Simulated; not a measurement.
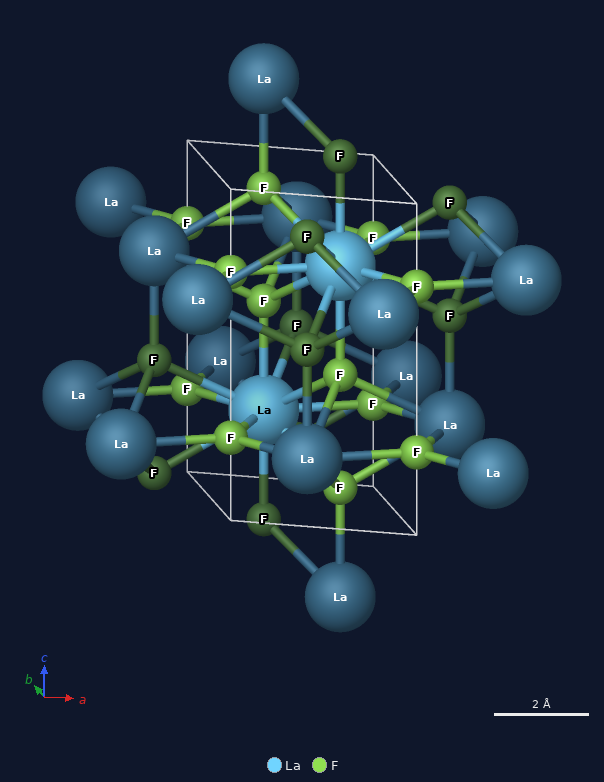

Fig. 1: The structure as given in the input (ball-and-stick view of the cell of the calculation, seen slightly off an axis; neighbours outside the cell are drawn fainter). An atom can appear more than once, as a periodic image.

Run report: LaF3, single-point calculation

- system: LaF3 (8 atoms in the cell)
- method: DFT, PBE, plane waves, PAW, no spin polarisation

The structure was built on a prototype by a generator; it need not be a known phase. Some settings of this run were made unusual or wrong on purpose.

## The input
```yaml
crystal:
  lattice:
    - [4.156784210214, 0.0, 0.0]
    - [-2.078392105107, 3.599880724096, 0.0]
    - [0.0, 0.0, 7.322943864731]
  atoms:
    - { symbol: La, position: [0.3333333333333, 0.6666666666667, 0.25] }
    - { symbol: La, position: [0.6666666666667, 0.3333333333333, 0.75] }
    - { symbol: F, position: [-1.127078662436e-34, -9.773228978945e-35, 0.25] }
    - { symbol: F, position: [7.620969846211e-35, 9.438146842524e-35, 0.75] }
    - { symbol: F, position: [0.3333333333333, 0.6666666666667, 0.5793554546224] }
    - { symbol: F, position: [0.6666666666667, 0.3333333333333, 0.07935545462235] }
    - { symbol: F, position: [0.6666666666667, 0.3333333333333, 0.4206445453776] }
    - { symbol: F, position: [0.3333333333333, 0.6666666666667, 0.9206445453776] }
basis:
  ecutwfc: 420
  ecutrho_ratio: 4
kpoints:
  mp_grid: { grid: [6, 6, 4] }
hamiltonian:
  xc: pbe
scf:
  occupations: { method: gaussian, width: 0.05 }
  mixing: { algorithm: anderson, beta: 0.001, ndim: 1 }
  max_iter: 100
output:
  forces: true
  stress: true
```

Machine: 8 threads of Arm Neoverse V1, 24 GiB of memory available, shared host.

Launched with:
```bash
dft run input.yaml --threads 8 --pin off --max-ram 12288MiB --backend cpu --events-out ev --progress --plain --runs-dir out
```

## Output
```
Engine: dft, aarch64-unknown-linux-gnu
Pseudopotentials: kind: paw
Pseudopotential: La, paw, valence charge 11, recommended cutoff 420 eV (normal), La.paw
Pseudopotential: F, paw, valence charge 7, recommended cutoff 420 eV (normal), F.paw
Functional definition: PBE
  parameter kappa = 0.804
  parameter beta = 0.06672455060314922
  exchange = pbe_x(kappa = kappa, mu = beta*pi^2/3)
  correlation = pbe_c(beta = beta)
Crystal: 8 atoms, lattice volume = 109.580 Å³
Basis set: ecut = 420 eV, 2083 PW (Γ), exchange–correlation on 60×60×100 points (8 copies of the dense FFT grid, shifted against one another)
Bands: 40, of which v1, the nominal top of the filled ones, is band 32 counted from 1 (31 counted from 0)
Symmetry: 24 space group operations
Space group: P63/mmc (ITA 194), of the structure as read, at distance tolerance 4.8e-5 Å
k-points: 21 of 144
Non-local potential: La, projectors of the file, l = 0: 3, l = 1: 2, l = 2: 2, l = 3: 3
Non-local potential: F, projectors of the file, l = 0: 2, l = 1: 2, l = 2: 1
PAW form: soft (Blöchl's): semilocal exchange-correlation on the pseudo side does not see the compensation charge
PAW one-centre angular grid: La, 590 points (default); XC on 64 Gauss nodes
PAW one-centre angular grid: F, 110 points (default); XC on 64 Gauss nodes
Initial density: superposition of atomic densities (neutral atoms: chi_scale 0, normalization atom), corrected by the library's trained network
Initial wavefunctions: pseudopotential atomic-orbital guess
Functional: x = pbe(κ = 0.804, μ = 0.2195149727645171), c = pbe(β = 0.06672455060314922)
SCF iter   1: F=—  HF=-17366.673896 eV  |F-HF|=—  |Δ(HF+E_count)|=         —  Δρ=1.70e-3  dr2=1.83e-3  ethr=1.77e-3  ⟨swp⟩=4.0  Hψ=3172  notcnv=0
preconditioner: auto → Resta (q_TF=auto, 2.494 Å⁻¹)  ε∞=4.6  [insulator: Δε(μ)=5.942 eV  Ē_g=14.879 eV  σ=0.050 eV  W_gap=1.00  n_scr=34 (ndim 1)  ℏωp=28.4 eV  f_vac=0.058  D(μ)=0.00/eV (n_scr^D=0)  ε∞_Penn≈4.6]
SCF iter   2: F=—  HF=-17366.673857 eV  |F-HF|=—  |Δ(HF+E_count)|=   3.91e-5  Δρ=1.71e-3  dr2=1.85e-3  ethr=2.87e-6  ⟨swp⟩=2.4  Hψ=1584  notcnv=0
SCF iter   3: F=—  HF=-17366.673863 eV  |F-HF|=—  |Δ(HF+E_count)|=   6.45e-6  Δρ=1.70e-3  dr2=1.84e-3  ethr=2.87e-6  ⟨swp⟩=1.0  Hψ=840  notcnv=0
SCF iter   4: F=—  HF=-17366.673866 eV  |F-HF|=—  |Δ(HF+E_count)|=   2.60e-6  Δρ=1.70e-3  dr2=1.83e-3  ethr=2.87e-6  ⟨swp⟩=1.0  Hψ=840  notcnv=0
SCF iter   5: F=—  HF=-17366.673870 eV  |F-HF|=—  |Δ(HF+E_count)|=   3.51e-6  Δρ=1.70e-3  dr2=1.83e-3  ethr=2.87e-6  ⟨swp⟩=1.0  Hψ=840  notcnv=0
SCF iter   6: F=—  HF=-17366.673873 eV  |F-HF|=—  |Δ(HF+E_count)|=   3.19e-6  Δρ=1.70e-3  dr2=1.82e-3  ethr=2.86e-6  ⟨swp⟩=1.0  Hψ=840  notcnv=0
SCF iter   7: F=—  HF=-17366.673875 eV  |F-HF|=—  |Δ(HF+E_count)|=   2.60e-6  Δρ=1.69e-3  dr2=1.82e-3  ethr=2.85e-6  ⟨swp⟩=1.0  Hψ=840  notcnv=0
SCF iter   8: F=—  HF=-17366.673878 eV  |F-HF|=—  |Δ(HF+E_count)|=   2.75e-6  Δρ=1.69e-3  dr2=1.81e-3  ethr=2.84e-6  ⟨swp⟩=1.0  Hψ=840  notcnv=0
SCF iter   9: F=—  HF=-17366.673881 eV  |F-HF|=—  |Δ(HF+E_count)|=   3.13e-6  Δρ=1.69e-3  dr2=1.81e-3  ethr=2.83e-6  ⟨swp⟩=1.0  Hψ=840  notcnv=0
SCF iter  10: F=—  HF=-17366.673884 eV  |F-HF|=—  |Δ(HF+E_count)|=   2.82e-6  Δρ=1.69e-3  dr2=1.80e-3  ethr=2.82e-6  ⟨swp⟩=1.0  Hψ=841  notcnv=0
SCF iter  11: F=—  HF=-17366.673887 eV  |F-HF|=—  |Δ(HF+E_count)|=   3.03e-6  Δρ=1.68e-3  dr2=1.79e-3  ethr=2.81e-6  ⟨swp⟩=1.1  Hψ=843  notcnv=0
SCF iter  12: F=—  HF=-17366.673891 eV  |F-HF|=—  |Δ(HF+E_count)|=   4.24e-6  Δρ=1.68e-3  dr2=1.79e-3  ethr=2.80e-6  ⟨swp⟩=1.0  Hψ=841  notcnv=0
SCF iter  13: F=—  HF=-17366.673895 eV  |F-HF|=—  |Δ(HF+E_count)|=   3.28e-6  Δρ=1.68e-3  dr2=1.78e-3  ethr=2.80e-6  ⟨swp⟩=1.2  Hψ=851  notcnv=0
SCF iter  14: F=—  HF=-17366.673897 eV  |F-HF|=—  |Δ(HF+E_count)|=   2.46e-6  Δρ=1.68e-3  dr2=1.78e-3  ethr=2.79e-6  ⟨swp⟩=1.3  Hψ=846  notcnv=0
SCF iter  15: F=—  HF=-17366.673899 eV  |F-HF|=—  |Δ(HF+E_count)|=   2.42e-6  Δρ=1.67e-3  dr2=1.77e-3  ethr=2.78e-6  ⟨swp⟩=1.2  Hψ=845  notcnv=0
SCF iter  16: F=—  HF=-17366.673903 eV  |F-HF|=—  |Δ(HF+E_count)|=   3.58e-6  Δρ=1.67e-3  dr2=1.77e-3  ethr=2.77e-6  ⟨swp⟩=1.1  Hψ=842  notcnv=0
SCF iter  17: F=—  HF=-17366.673907 eV  |F-HF|=—  |Δ(HF+E_count)|=   3.95e-6  Δρ=1.67e-3  dr2=1.76e-3  ethr=2.76e-6  ⟨swp⟩=1.2  Hψ=846  notcnv=0
SCF iter  18: F=—  HF=-17366.673911 eV  |F-HF|=—  |Δ(HF+E_count)|=   4.36e-6  Δρ=1.67e-3  dr2=1.76e-3  ethr=2.75e-6  ⟨swp⟩=1.3  Hψ=847  notcnv=0
SCF iter  19: F=—  HF=-17366.673915 eV  |F-HF|=—  |Δ(HF+E_count)|=   3.60e-6  Δρ=1.66e-3  dr2=1.75e-3  ethr=2.74e-6  ⟨swp⟩=1.1  Hψ=843  notcnv=0
SCF iter  20: F=—  HF=-17366.673917 eV  |F-HF|=—  |Δ(HF+E_count)|=   2.48e-6  Δρ=1.66e-3  dr2=1.75e-3  ethr=2.74e-6  ⟨swp⟩=1.1  Hψ=843  notcnv=0
SCF iter  21: F=—  HF=-17366.673919 eV  |F-HF|=—  |Δ(HF+E_count)|=   1.76e-6  Δρ=1.66e-3  dr2=1.74e-3  ethr=2.73e-6  ⟨swp⟩=1.1  Hψ=842  notcnv=0
SCF iter  22: F=—  HF=-17366.673921 eV  |F-HF|=—  |Δ(HF+E_count)|=   2.31e-6  Δρ=1.66e-3  dr2=1.73e-3  ethr=2.72e-6  ⟨swp⟩=1.4  Hψ=850  notcnv=0
SCF iter  23: F=—  HF=-17366.673924 eV  |F-HF|=—  |Δ(HF+E_count)|=   2.75e-6  Δρ=1.66e-3  dr2=1.73e-3  ethr=2.71e-6  ⟨swp⟩=1.3  Hψ=846  notcnv=0
SCF iter  24: F=—  HF=-17366.673946 eV  |F-HF|=—  |Δ(HF+E_count)|=   2.16e-5  Δρ=1.65e-3  dr2=1.72e-3  ethr=2.70e-6  ⟨swp⟩=1.2  Hψ=844  notcnv=0
SCF iter  25: F=—  HF=-17366.673950 eV  |F-HF|=—  |Δ(HF+E_count)|=   3.92e-6  Δρ=1.65e-3  dr2=1.72e-3  ethr=2.69e-6  ⟨swp⟩=1.2  Hψ=844  notcnv=0
SCF iter  26: F=—  HF=-17366.673953 eV  |F-HF|=—  |Δ(HF+E_count)|=   3.32e-6  Δρ=1.65e-3  dr2=1.71e-3  ethr=2.69e-6  ⟨swp⟩=1.1  Hψ=845  notcnv=0
SCF iter  27: F=—  HF=-17366.673957 eV  |F-HF|=—  |Δ(HF+E_count)|=   3.83e-6  Δρ=1.65e-3  dr2=1.71e-3  ethr=2.68e-6  ⟨swp⟩=1.0  Hψ=840  notcnv=0
SCF iter  28: F=—  HF=-17366.673960 eV  |F-HF|=—  |Δ(HF+E_count)|=   2.70e-6  Δρ=1.64e-3  dr2=1.70e-3  ethr=2.67e-6  ⟨swp⟩=1.2  Hψ=845  notcnv=0
SCF iter  29: F=—  HF=-17366.673962 eV  |F-HF|=—  |Δ(HF+E_count)|=   1.89e-6  Δρ=1.64e-3  dr2=1.70e-3  ethr=2.66e-6  ⟨swp⟩=1.2  Hψ=845  notcnv=0
SCF iter  30: F=—  HF=-17366.673964 eV  |F-HF|=—  |Δ(HF+E_count)|=   2.14e-6  Δρ=1.64e-3  dr2=1.69e-3  ethr=2.65e-6  ⟨swp⟩=1.1  Hψ=845  notcnv=0
SCF iter  31: F=—  HF=-17366.673966 eV  |F-HF|=—  |Δ(HF+E_count)|=   1.91e-6  Δρ=1.64e-3  dr2=1.69e-3  ethr=2.65e-6  ⟨swp⟩=1.3  Hψ=846  notcnv=0
SCF iter  32: F=—  HF=-17366.674513 eV  |F-HF|=—  |Δ(HF+E_count)|=   5.48e-4  Δρ=1.63e-3  dr2=1.68e-3  ethr=1.56e-6  ⟨swp⟩=1.5  Hψ=1801  notcnv=0
Mixer restart at iter 32: flushing history
iteration 32: the SCF's residuals had fallen too slowly under its mixing. It goes on by minimising its free energy, and can end on another state than longer mixing would; under `scf.algorithm: density_mixing` no SCF does so, but by `scf.convergence.dm_fallback`
SCF iter  33: F=—  HF=-17366.678347 eV  |F-HF|=—  |Δ(HF+E_count)|=   3.83e-3  Δρ=2.52e-3  dr2=4.82e-3  ethr=1.56e-6  ⟨swp⟩=9.1  Hψ=7343  notcnv=0
SCF iter  34: F=—  HF=-17366.677012 eV  |F-HF|=—  |Δ(HF+E_count)|=   1.34e-3  Δρ=3.04e-4  dr2=5.34e-5  ethr=1.56e-6  ⟨swp⟩=3.8  Hψ=4397  notcnv=0
SCF iter  35: F=—  HF=-17366.677002 eV  |F-HF|=—  |Δ(HF+E_count)|=   1.01e-5  Δρ=2.19e-5  dr2=4.36e-7  ethr=8.34e-8  ⟨swp⟩=2.9  Hψ=2323  notcnv=0
SCF iter  36: F=—  HF=-17366.677002 eV  |F-HF|=—  |Δ(HF+E_count)|=   1.04e-7  Δρ=1.55e-5  dr2=1.84e-7  ethr=6.81e-10  ⟨swp⟩=1.0  Hψ=2395  notcnv=0
SCF iter  37: F=-17366.677001 eV  HF=-17366.677001 eV  |F-HF|=5.11e-9  |Δ(HF+E_count)|=   4.94e-8  Δρ=2.99e-6  dr2=5.73e-9  ethr=1.71e-10  ⟨swp⟩=3.0  Hψ=3195  notcnv=0
SCF iter  38: F=-17366.677001 eV  HF=-17366.677001 eV  |F-HF|=5.12e-9  |Δ(HF+E_count)|=  3.64e-12  Δρ=2.99e-6  dr2=5.73e-9  ethr=8.95e-12  ⟨swp⟩=2.5  Hψ=3210  notcnv=0
SCF 1 converged in 38 iterations: F = -17366.677001 eV  dr2 = 5.73e-9
  greatest PAW one-centre occupation: 0.974 electrons in one spin orbital (limit 2), on the La atom at site 1 (counted from 0), in its partial waves of l = 0
```

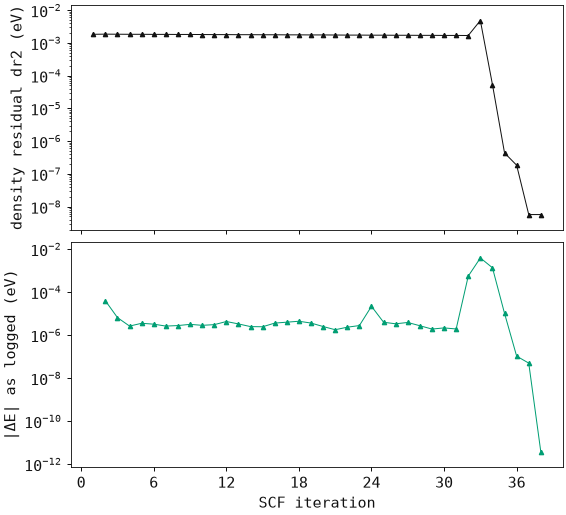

Fig. 2: Convergence of the self-consistent field: density residual dr2 and size of the energy change against the SCF iteration. The residual lingers near 2 × 10⁻³ from about step 1 to 33 before it falls again.

```
SCF converged after 38 iterations
Free energy (F): -17366.677001 eV
Harris-Foulkes:  -17366.677001 eV  (|F-HF|=5.12e-9)
Internal energy: -17366.677001 eV  (E = F + TS)
E sigma→0 (E₀):  -17366.677001 eV
Fermi energy:    9.231308 eV
--- Per-component energies (eV) ---
  E_band       = -163.868026
  E_kinetic    = 1625.301393
  E_local      = -3770.206423  (includes V_loc(G=0)·N_el)
  E_nonlocal   = 632.021962
  E_hartree    = 1393.439597
  E_xc         = -760.440777
  E_vxc        = -912.494486  (∫ρ·V_xc dr)
  E_paw        = -12036.921935  (= ΣΔE_a)
  E_vpaw       = -525.380058  (= ΣTr[D̂ρ^β])
  E_aug_tail   = 0.012304  (compensation charges beyond the density's cutoff)
  E_ewald      = -4449.883122
  E_smearing   = -0.000000  (= −TS)
  E_closure    = -0.000000  (closes the sum)
  Σ components = -17366.677001   (vs F -17366.677001, Δ=0.00e0)
--- Forces (eV/Å), atoms counted from 1 ---
  atom   1  La     0.00000000     0.00000000     0.00000000
  atom   2  La     0.00000000    -0.00000000     0.00000000
  atom   3  F      0.00000000    -0.00000000     0.00000000
  atom   4  F      0.00000000     0.00000000     0.00000000
  atom   5  F      0.00000000    -0.00000000    -0.00622667
  atom   6  F      0.00000000     0.00000000    -0.00622667
  atom   7  F      0.00000000     0.00000000     0.00622667
  atom   8  F      0.00000000    -0.00000000     0.00622667
  max |Σ_I F_I| component: 6.94e-18 eV/Å
--- Stress (GPa, compression-positive) ---
        3.248599       0.000000       0.000000
       -0.000000       3.248599       0.000000
        0.000000       0.000000       3.179331
  P = ⅓ Tr σ = 3.2255 GPa (32.255 kbar)
--- Band table (eV; the first three rows and the last of 21) ---
  k-point 0: bands = ["-22.6732", "-22.5781", "-14.3584", "-14.3192", "-14.0604", "-13.7867", "-13.4233", "-13.2403", "-6.1815", "-6.1815", "-6.1713", "-6.1021", "-6.1021", "-5.5644", "2.8919", "2.8919", "3.0835", "3.0835", "3.2274", "4.0565", "4.2298", "4.2298", "4.3052", "4.6971", "5.3698", "5.3698", "5.4647", "5.4647", "5.5625", "5.8349", "5.8349", "6.2601", "12.2923", "12.2923", "12.3107", "12.3107", "12.3186", "12.3186", "12.3670", "12.3717"]
  k-point 1: bands = ["-22.6596", "-22.5923", "-14.3621", "-14.3300", "-14.0172", "-13.8319", "-13.3881", "-13.2543", "-6.1701", "-6.1701", "-6.1139", "-6.1139", "-6.1019", "-5.6733", "2.9036", "2.9036", "3.0305", "3.0305", "3.5020", "4.2505", "4.3867", "4.3867", "4.3947", "4.6511", "5.1121", "5.1121", "5.2585", "5.6236", "5.6236", "5.8135", "5.8135", "5.9356", "12.2823", "12.2823", "12.3003", "12.3003", "12.3415", "12.3415", "12.3677", "12.3710"]
  k-point 2: bands = ["-22.6262", "-22.6262", "-14.3523", "-14.3523", "-13.9260", "-13.9260", "-13.3111", "-13.3111", "-6.1421", "-6.1421", "-6.1421", "-6.1421", "-5.9072", "-5.9072", "2.9488", "2.9488", "2.9488", "2.9488", "4.1185", "4.1185", "4.5810", "4.5810", "4.7382", "4.7382", "4.7382", "4.7382", "5.2410", "5.2410", "5.7461", "5.7461", "5.7461", "5.7461", "12.2847", "12.2847", "12.2847", "12.2847", "12.3668", "12.3668", "12.3668", "12.3668"]
  k-point 20: bands = ["-22.4872", "-22.4872", "-14.7100", "-14.7100", "-13.9736", "-13.9736", "-13.4722", "-13.4722", "-6.4477", "-6.4477", "-5.8346", "-5.8346", "-5.6416", "-5.6416", "3.2345", "3.2345", "3.3498", "3.3498", "4.4037", "4.4037", "4.6335", "4.6335", "4.7773", "4.7773", "4.9547", "4.9547", "5.2281", "5.2281", "5.5194", "5.5194", "5.8412", "5.8412", "12.2086", "12.2086", "12.2864", "12.2864", "12.3080", "12.3080", "12.3711", "12.3711"]
```

## Outcome

- outcome: converged
- space group (tolerance 0.01 Å): P6₃/mmc (194)
- electrons treated: 64
- free energy: −17366.6770 eV
- Fermi energy: 9.231 eV
- gap on the k-point mesh: 5.94 eV
- pressure: 3.23 GPa
- largest force (length of the vector): 0.006 eV/Å
- wall time: 6.1 s (CPU time 44 s)
- peak memory: 0.69 GiB

## Remarks

This input holds a deliberate fault: mixing far too weak (`scf.mixing`). The run converged; whether the setting changed the result can't be told without a sound run beside it.
